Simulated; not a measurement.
## Geometry relaxation, with input and output: ScAuC2N2 (part 1 of 2)

- system: ScAuC2N2 (C2/m, 6 atoms in the cell)
- method: DFT PBE, scalar-relativistic, plane waves, PAW, no spin polarisation

The structure was made by a generator, so it may or may not be a known phase.

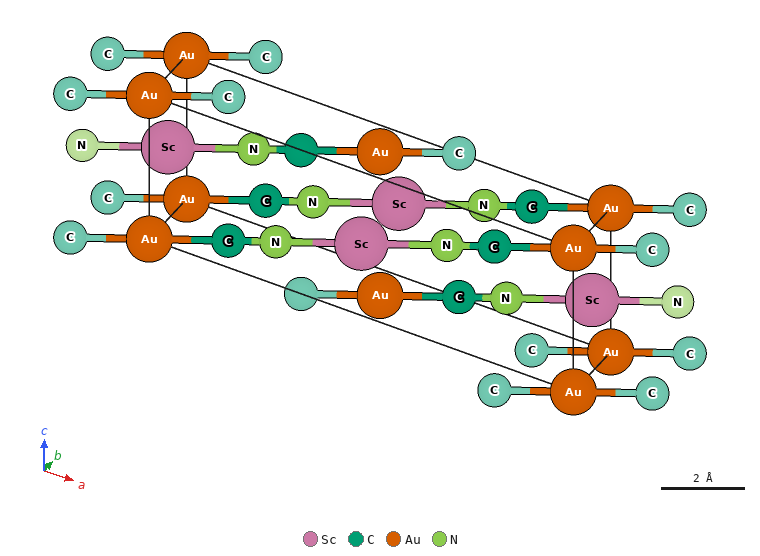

Fig. 1: The structure as given in the input (ball-and-stick view of the cell 2 times as large as that of the calculation, set on its symmetry axes, seen slightly off an axis; neighbours outside the cell are drawn fainter). An atom can appear more than once, as a periodic image. Near neighbours in the periodic cell (some may lie outside the picture): Sc has 2 N at 2.12 Å; C has 1 Au at 1.95 Å and 1 N at 1.18 Å; Au has 2 C at 1.95 Å; N has 1 C at 1.18 Å and 1 Sc at 2.12 Å.

**Key numbers**

| quantity | value |
| --- | --- |
| outcome | converged |
| space group (tolerance 0.01 Å) | C2/m (12) |
| electrons treated | 48 |
| free energy | −16554.9901 eV |
| Fermi energy | 7.671 eV |
| gap on the k-point mesh | none (metallic) |
| pressure | −0.01 GPa |
| final volume | 95.90 Å³ |
| largest force (length of the vector) at the end | 0.004 eV/Å |
| final cell | a = 6.096 Å, b = 6.096 Å, c = 3.590 Å, α = 106.97°, β = 106.97°, γ = 49.37° |
| hardware | 1 thread of AMD EPYC (Zen 3), 16 GiB of memory available, shared host |
| wall time | 2.6 min |
| peak memory | 0.79 GiB |

Spin–orbit coupling is left out, which matters for Au.

**Input file**
```yaml
crystal:
  lattice:
    - [5.5206631338, -2.5728107923, 0.0]
    - [5.5206631338, 2.5728107923, 0.0]
    - [-1.1083017472, 0.0, 3.390981654]
  atoms:
    - { symbol: Sc, position: [0.5, 0.5, 0.5] }
    - { symbol: C, position: [0.1861090692, 0.1861090692, 0.1868736345] }
    - { symbol: C, position: [0.8138909308, 0.8138909308, 0.8131263655] }
    - { symbol: Au, position: [0.0, 0.0, 0.0] }
    - { symbol: "N", position: [0.2981687087, 0.2981687087, 0.2980740037] }
    - { symbol: "N", position: [0.7018312913, 0.7018312913, 0.7019259963] }
basis:
  ecutwfc: 420
kpoints:
  mp_grid: { grid: [8, 8, 12] }
hamiltonian:
  xc: pbe
scf:
  occupations: { method: gaussian, width: 0.1 }
output:
  forces: true
  stress: true
  eigenvalues: true
  write_density: true
  write_potential: true
  elf: true
  volumetric_format: npy
relax:
  adjacent_minimum: "off"
  f_tol: 0.01
  max_steps: 80
  cell: { stress_tol: 0.05 }
```

Launched with:
```bash
dft run input.yaml --threads 1 --pin off --max-ram 2560MiB --backend cpu --events-out ev --progress --plain --runs-dir out
```

**The program's output**
```
Engine: dft, x86_64-unknown-linux-gnu
Pseudopotentials: kind: paw
Pseudopotential: Sc, paw, valence charge 11, recommended cutoff 420 eV (normal), Sc.paw
Pseudopotential: C, paw, valence charge 4, recommended cutoff 420 eV (normal), C.paw
Pseudopotential: Au, paw, valence charge 19, recommended cutoff 420 eV (normal), Au.paw
Pseudopotential: N, paw, valence charge 5, recommended cutoff 420 eV (normal), N.paw
Functional definition: PBE
  parameter kappa = 0.804
  parameter beta = 0.06672455060314922
  exchange = pbe_x(kappa = kappa, mu = beta*pi^2/3)
  correlation = pbe_c(beta = beta)
Crystal: 6 atoms, lattice volume = 96.328 Å³
Basis set: ecut = 420 eV, 1873 PW (Γ), exchange–correlation on 90×90×48 points (8 copies of the dense FFT grid, shifted against one another)
Bands: 30, of which v1, the nominal top of the filled ones, is band 24 counted from 1 (23 counted from 0)
Symmetry: 4 space group operations
Space group: C2/m (ITA 12), of the structure as read, at distance tolerance 4.6e-5 Å
k-points: 222 of 768
Non-local potential: Sc, projectors of the file, l = 0: 3, l = 1: 2, l = 2: 3, l = 3: 1
Non-local potential: C, projectors of the file, l = 0: 2, l = 1: 2, l = 2: 1
Non-local potential: Au, projectors of the file, l = 0: 3, l = 1: 2, l = 2: 2, l = 3: 1
Non-local potential: N, projectors of the file, l = 0: 2, l = 1: 2, l = 2: 1
PAW form: soft (Blöchl's): semilocal exchange-correlation on the pseudo side does not see the compensation charge
PAW one-centre angular grid: Sc, 590 points (default); XC on 64 Gauss nodes
PAW one-centre angular grid: C, 110 points (default); XC on 64 Gauss nodes
PAW one-centre angular grid: Au, 590 points (default); XC on 64 Gauss nodes
PAW one-centre angular grid: N, 110 points (default); XC on 64 Gauss nodes
Initial density: superposition of atomic densities (neutral atoms: chi_scale 0, normalization atom), corrected by the library's trained network
Initial wavefunctions: pseudopotential atomic-orbital guess
Functional: x = pbe(κ = 0.804, μ = 0.2195149727645171), c = pbe(β = 0.06672455060314922)
SCF iter   1: F=—  HF=-16554.995665 eV  |F-HF|=—  |Δ(HF+E_count)|=         —  Δρ=6.34e-3  dr2=5.75e-2  ethr=1.77e-3  ⟨swp⟩=5.4  Hψ=27065  notcnv=0
preconditioner: auto → LDOS  [metal: Δε(μ)=0.015 eV  Ē_g=8.951 eV  σ=0.100 eV  W_gap=0.09  n_scr=20 (ndim 8)  ℏωp=21.4 eV  f_vac=0.012  D(μ)=1.58/eV (n_scr^D=6)  β→1.0]
SCF iter   2: F=—  HF=-16554.988549 eV  |F-HF|=—  |Δ(HF+E_count)|=   7.12e-3  Δρ=2.43e-3  dr2=4.66e-3  ethr=1.20e-4  ⟨swp⟩=2.0  Hψ=12585  notcnv=0  defer=302
SCF iter   3: F=—  HF=-16554.988586 eV  |F-HF|=—  |Δ(HF+E_count)|=   3.77e-5  Δρ=1.44e-3  dr2=2.56e-3  ethr=9.71e-6  ⟨swp⟩=2.0  Hψ=9926  notcnv=0  defer=302
SCF iter   4: F=—  HF=-16554.988119 eV  |F-HF|=—  |Δ(HF+E_count)|=   4.68e-4  Δρ=4.96e-4  dr2=2.21e-4  ethr=5.33e-6  ⟨swp⟩=2.0  Hψ=9158  notcnv=0  defer=302
SCF iter   5: F=—  HF=-16554.988052 eV  |F-HF|=—  |Δ(HF+E_count)|=   6.63e-5  Δρ=1.33e-4  dr2=1.89e-5  ethr=4.60e-7  ⟨swp⟩=2.0  Hψ=9479  notcnv=0  defer=302
SCF iter   6: F=—  HF=-16554.988037 eV  |F-HF|=—  |Δ(HF+E_count)|=   1.55e-5  Δρ=3.64e-5  dr2=1.67e-6  ethr=3.94e-8  ⟨swp⟩=2.0  Hψ=9458  notcnv=0  defer=302
SCF iter   7: F=—  HF=-16554.988037 eV  |F-HF|=—  |Δ(HF+E_count)|=   1.81e-7  Δρ=1.05e-5  dr2=1.24e-7  ethr=3.47e-9  ⟨swp⟩=2.0  Hψ=10241  notcnv=0  defer=302
SCF iter   8: F=-16554.988037 eV  HF=-16554.988037 eV  |F-HF|=4.80e-9  |Δ(HF+E_count)|=   1.24e-8  Δρ=3.63e-6  dr2=1.22e-8  ethr=2.08e-10  ⟨swp⟩=13.5  Hψ=44469  notcnv=0
SCF 1 converged in 8 iterations: F = -16554.988037 eV  dr2 = 1.22e-8
  greatest PAW one-centre occupation: 1.001 electrons in one spin orbital (limit 2), on the Au atom at site 3 (counted from 0), in its partial waves of l = 0
relax step   1: F+E_penalty+E_count = -16554.98803651 eV  Δ(F+E_penalty+E_count) = +0.000e0 eV  max|allowed force component| = 5.342e-2 eV/Å  Δτ_max = 0.0000 Å  P = -0.227 GPa  Ω = 96.328 Å³  (8 SCF iters, dr2 threshold 1.00e-7 eV, accepted)
Crystal: 6 atoms, lattice volume = 94.999 Å³
Basis set: ecut = 420 eV, 1841 PW (Γ), exchange–correlation on 90×90×48 points (8 copies of the dense FFT grid, shifted against one another)
Initial density: handed on by an earlier stage of this run
Initial wavefunctions: those handed on with the density
iter 1 solved again at ethr=1.94e-5 eV; its pass at ethr=3.10e-3 eV (dr2=9.29e-3 eV) is discarded
SCF iter   1: F=—  HF=-16554.993150 eV  |F-HF|=—  |Δ(HF+E_count)|=         —  Δρ=2.20e-3  dr2=9.04e-3  ethr=1.94e-5  ⟨swp⟩=1.7  Hψ=33277  notcnv=0
preconditioner: auto → LDOS  [metal: Δε(μ)=0.005 eV  Ē_g=8.975 eV  σ=0.100 eV  W_gap=0.03  n_scr=20 (ndim 8)  ℏωp=21.6 eV  f_vac=0.013  D(μ)=1.63/eV (n_scr^D=6)  β→1.0]
SCF iter   2: F=—  HF=-16554.993202 eV  |F-HF|=—  |Δ(HF+E_count)|=   5.23e-5  Δρ=2.70e-3  dr2=8.48e-3  ethr=1.88e-5  ⟨swp⟩=2.0  Hψ=11629  notcnv=0
SCF iter   3: F=—  HF=-16554.991301 eV  |F-HF|=—  |Δ(HF+E_count)|=   1.90e-3  Δρ=3.36e-4  dr2=1.34e-4  ethr=1.77e-5  ⟨swp⟩=2.0  Hψ=9536  notcnv=0
SCF iter   4: F=—  HF=-16554.991276 eV  |F-HF|=—  |Δ(HF+E_count)|=   2.51e-5  Δρ=8.77e-5  dr2=8.69e-6  ethr=2.80e-7  ⟨swp⟩=2.0  Hψ=9811  notcnv=0
SCF iter   5: F=—  HF=-16554.991276 eV  |F-HF|=—  |Δ(HF+E_count)|=   8.16e-8  Δρ=3.14e-5  dr2=9.59e-7  ethr=1.81e-8  ⟨swp⟩=2.1  Hψ=11905  notcnv=0
SCF iter   6: F=-16554.991276 eV  HF=-16554.991276 eV  |F-HF|=1.85e-7  |Δ(HF+E_count)|=   7.83e-8  Δρ=1.69e-5  dr2=2.56e-7  ethr=1.25e-9  ⟨swp⟩=10.7  Hψ=49211  notcnv=0
SCF 2 converged in 6 iterations: F = -16554.991276 eV  dr2 = 2.56e-7
relax step   2: F+E_penalty+E_count = -16554.99127624 eV  Δ(F+E_penalty+E_count) = -3.240e-3 eV  max|allowed force component| = 1.410e-2 eV/Å  Δτ_max = 0.0019 Å  P = +0.276 GPa  Ω = 94.999 Å³  energy of the carried Pulay correction = +2.651e-3 eV  (6 SCF iters, dr2 threshold 6.00e-7 eV, accepted)
Crystal: 6 atoms, lattice volume = 95.832 Å³
Basis set: ecut = 420 eV, 1861 PW (Γ), exchange–correlation on 90×90×48 points (8 copies of the dense FFT grid, shifted against one another)
iter 1 solved again at ethr=5.77e-6 eV; its pass at ethr=3.10e-3 eV (dr2=2.77e-3 eV) is discarded
SCF iter   1: F=—  HF=-16554.991522 eV  |F-HF|=—  |Δ(HF+E_count)|=         —  Δρ=1.27e-3  dr2=3.21e-3  ethr=5.77e-6  ⟨swp⟩=2.0  Hψ=33314  notcnv=0
preconditioner: auto → LDOS  [metal: Δε(μ)=0.007 eV  Ē_g=9.012 eV  σ=0.100 eV  W_gap=0.04  n_scr=20 (ndim 8)  ℏωp=21.5 eV  f_vac=0.018  D(μ)=1.68/eV (n_scr^D=6)  β→1.0]
SCF iter   2: F=—  HF=-16554.991524 eV  |F-HF|=—  |Δ(HF+E_count)|=   2.10e-6  Δρ=1.58e-3  dr2=3.01e-3  ethr=5.77e-6  ⟨swp⟩=2.0  Hψ=11783  notcnv=0
SCF iter   3: F=—  HF=-16554.990846 eV  |F-HF|=—  |Δ(HF+E_count)|=   6.78e-4  Δρ=1.88e-4  dr2=4.74e-5  ethr=5.77e-6  ⟨swp⟩=2.0  Hψ=9549  notcnv=0
SCF iter   4: F=—  HF=-16554.990825 eV  |F-HF|=—  |Δ(HF+E_count)|=   2.13e-5  Δρ=5.80e-5  dr2=3.93e-6  ethr=9.88e-8  ⟨swp⟩=2.0  Hψ=9728  notcnv=0
SCF iter   5: F=—  HF=-16554.990825 eV  |F-HF|=—  |Δ(HF+E_count)|=   9.67e-8  Δρ=2.43e-5  dr2=5.87e-7  ethr=9.69e-10  ⟨swp⟩=11.9  Hψ=52229  notcnv=0
SCF iter   6: F=-16554.990825 eV  HF=-16554.990825 eV  |F-HF|=7.35e-8  |Δ(HF+E_count)|=   7.05e-9  Δρ=1.12e-5  dr2=1.17e-7  ethr=9.69e-10  ⟨swp⟩=9.4  Hψ=43839  notcnv=0
SCF 3 converged in 6 iterations: F = -16554.990825 eV  dr2 = 1.17e-7
relax step   3: F+E_penalty+E_count = -16554.99082471 eV  Δ(F+E_penalty+E_count) = +4.515e-4 eV  max|allowed force component| = 9.179e-3 eV/Å  Δτ_max = 0.0006 Å  P = +0.011 GPa  Ω = 95.832 Å³  energy of the carried Pulay correction = +9.848e-4 eV  (6 SCF iters, dr2 threshold 4.65e-7 eV, accepted)
Crystal: 6 atoms, lattice volume = 95.890 Å³
iter 1 solved again at ethr=7.31e-8 eV; its pass at ethr=3.10e-3 eV (dr2=3.51e-5 eV) is discarded
SCF iter   1: F=—  HF=-16554.990789 eV  |F-HF|=—  |Δ(HF+E_count)|=         —  Δρ=1.75e-4  dr2=2.09e-5  ethr=7.31e-8  ⟨swp⟩=3.1  Hψ=34974  notcnv=0
preconditioner: auto → LDOS  [metal: Δε(μ)=0.007 eV  Ē_g=8.991 eV  σ=0.100 eV  W_gap=0.04  n_scr=20 (ndim 8)  ℏωp=21.5 eV  f_vac=0.017  D(μ)=1.68/eV (n_scr^D=6)  β→1.0]
SCF iter   2: F=—  HF=-16554.990777 eV  |F-HF|=—  |Δ(HF+E_count)|=   1.22e-5  Δρ=9.99e-5  dr2=1.20e-5  ethr=4.36e-8  ⟨swp⟩=2.0  Hψ=10226  notcnv=0
SCF iter   3: F=—  HF=-16554.990766 eV  |F-HF|=—  |Δ(HF+E_count)|=   1.14e-5  Δρ=4.57e-5  dr2=2.50e-6  ethr=2.50e-8  ⟨swp⟩=2.0  Hψ=11563  notcnv=0
SCF iter   4: F=—  HF=-16554.990766 eV  |F-HF|=—  |Δ(HF+E_count)|=   5.43e-7  Δρ=1.07e-5  dr2=1.43e-7  ethr=5.22e-9  ⟨swp⟩=2.0  Hψ=9189  notcnv=0
SCF iter   5: F=—  HF=-16554.990766 eV  |F-HF|=—  |Δ(HF+E_count)|=   1.29e-8  Δρ=2.91e-6  dr2=1.11e-8  ethr=2.99e-10  ⟨swp⟩=2.0  Hψ=9394  notcnv=0
SCF iter   6: F=-16554.990766 eV  HF=-16554.990766 eV  |F-HF|=8.77e-10  |Δ(HF+E_count)|=  6.18e-11  Δρ=1.22e-6  dr2=1.48e-9  ethr=1.88e-11  ⟨swp⟩=7.9  Hψ=37062  notcnv=0
SCF 4 converged in 6 iterations: F = -16554.990766 eV  dr2 = 1.48e-9
relax step   4: F+E_penalty+E_count = -16554.99076623 eV  Δ(F+E_penalty+E_count) = +5.848e-5 eV  max|allowed force component| = 6.336e-3 eV/Å  Δτ_max = 0.0004 Å  P = -0.001 GPa  Ω = 95.890 Å³  energy of the carried Pulay correction = +8.706e-4 eV  (6 SCF iters, dr2 threshold 9.05e-9 eV, accepted)
Crystal: 6 atoms, lattice volume = 95.896 Å³
iter 1 solved again at ethr=5.17e-8 eV; its pass at ethr=3.10e-3 eV (dr2=2.48e-5 eV) is discarded
SCF iter   1: F=—  HF=-16554.990799 eV  |F-HF|=—  |Δ(HF+E_count)|=         —  Δρ=2.03e-4  dr2=1.51e-5  ethr=5.17e-8  ⟨swp⟩=3.1  Hψ=35478  notcnv=0
preconditioner: auto → LDOS  [metal: Δε(μ)=0.015 eV  Ē_g=8.990 eV  σ=0.100 eV  W_gap=0.08  n_scr=20 (ndim 8)  ℏωp=21.5 eV  f_vac=0.017  D(μ)=1.68/eV (n_scr^D=6)  β→1.0]
SCF iter   2: F=—  HF=-16554.990785 eV  |F-HF|=—  |Δ(HF+E_count)|=   1.40e-5  Δρ=6.03e-5  dr2=2.84e-6  ethr=3.15e-8  ⟨swp⟩=2.0  Hψ=10186  notcnv=0
SCF iter   3: F=—  HF=-16554.990781 eV  |F-HF|=—  |Δ(HF+E_count)|=   4.81e-6  Δρ=1.37e-5  dr2=1.87e-7  ethr=5.92e-9  ⟨swp⟩=2.0  Hψ=10203  notcnv=0
SCF iter   4: F=—  HF=-16554.990781 eV  |F-HF|=—  |Δ(HF+E_count)|=   2.18e-8  Δρ=5.02e-6  dr2=2.57e-8  ethr=3.91e-10  ⟨swp⟩=2.1  Hψ=9771  notcnv=0
SCF iter   5: F=—  HF=-16554.990781 eV  |F-HF|=—  |Δ(HF+E_count)|=   2.80e-9  Δρ=1.69e-6  dr2=2.85e-9  ethr=5.36e-11  ⟨swp⟩=2.0  Hψ=10183  notcnv=0
SCF iter   6: F=—  HF=-16554.990781 eV  |F-HF|=—  |Δ(HF+E_count)|=   1.02e-9  Δρ=4.92e-7  dr2=2.50e-10  ethr=5.93e-12  ⟨swp⟩=2.0  Hψ=9719  notcnv=0
SCF iter   7: F=-16554.990781 eV  HF=-16554.990781 eV  |F-HF|=7.28e-12  |Δ(HF+E_count)|=  1.27e-10  Δρ=1.70e-7  dr2=3.03e-11  ethr=1.00e-12  ⟨swp⟩=6.5  Hψ=30680  notcnv=0
SCF 5 converged in 7 iterations: F = -16554.990781 eV  dr2 = 3.03e-11
relax step   5: F+E_penalty+E_count = -16554.99078055 eV  Δ(F+E_penalty+E_count) = -1.432e-5 eV  max|allowed force component| = 2.811e-3 eV/Å  Δτ_max = 0.0012 Å  P = -0.003 GPa  Ω = 95.896 Å³  energy of the carried Pulay correction = +8.580e-4 eV  (7 SCF iters, accepted)
Initial wavefunctions: pseudopotential atomic-orbital guess (no wavefunctions were taken with the density)
iter 1 solved again at ethr=6.86e-8 eV; its pass at ethr=3.10e-3 eV (dr2=3.29e-5 eV) is discarded
SCF iter   1: F=—  HF=-16554.989990 eV  |F-HF|=—  |Δ(HF+E_count)|=         —  Δρ=8.75e-5  dr2=4.15e-7  ethr=6.86e-8  ⟨swp⟩=3.8  Hψ=44503  notcnv=0
preconditioner: auto → LDOS  [metal: Δε(μ)=0.014 eV  Ē_g=8.990 eV  σ=0.100 eV  W_gap=0.08  n_scr=20 (ndim 8)  ℏωp=21.5 eV  f_vac=0.017  D(μ)=1.68/eV (n_scr^D=6)  β→1.0]
SCF iter   2: F=—  HF=-16554.990051 eV  |F-HF|=—  |Δ(HF+E_count)|=   6.14e-5  Δρ=6.57e-6  dr2=3.01e-8  ethr=8.65e-10  ⟨swp⟩=2.0  Hψ=10610  notcnv=0
SCF iter   3: F=—  HF=-16554.990051 eV  |F-HF|=—  |Δ(HF+E_count)|=   1.14e-9  Δρ=4.85e-6  dr2=2.32e-8  ethr=6.26e-11  ⟨swp⟩=2.0  Hψ=10325  notcnv=0
SCF iter   4: F=—  HF=-16554.990051 eV  |F-HF|=—  |Δ(HF+E_count)|=   4.33e-9  Δρ=1.44e-6  dr2=1.76e-9  ethr=4.83e-11  ⟨swp⟩=2.0  Hψ=8866  notcnv=0
SCF iter   5: F=—  HF=-16554.990051 eV  |F-HF|=—  |Δ(HF+E_count)|=  3.97e-10  Δρ=4.20e-7  dr2=1.40e-10  ethr=3.67e-12  ⟨swp⟩=2.0  Hψ=10144  notcnv=0
SCF iter   6: F=-16554.990051 eV  HF=-16554.990051 eV  |F-HF|=0.00e0  |Δ(HF+E_count)|=  2.91e-11  Δρ=6.78e-8  dr2=3.87e-12  ethr=1.00e-12  ⟨swp⟩=6.2  Hψ=30448  notcnv=0
SCF 6 converged in 6 iterations: F = -16554.990051 eV  dr2 = 3.87e-12
relax step   6: F+E_penalty+E_count = -16554.99005126 eV  Δ(F+E_penalty+E_count) = +7.293e-4 eV  max|allowed force component| = 3.106e-3 eV/Å  Δτ_max = 0.0000 Å  P = -0.013 GPa  Ω = 95.896 Å³  stress off target by 4.22e-2 GPa  SCF on the basis re-selected at this cell (its energy is not comparable with the rows above)  (6 SCF iters)
```
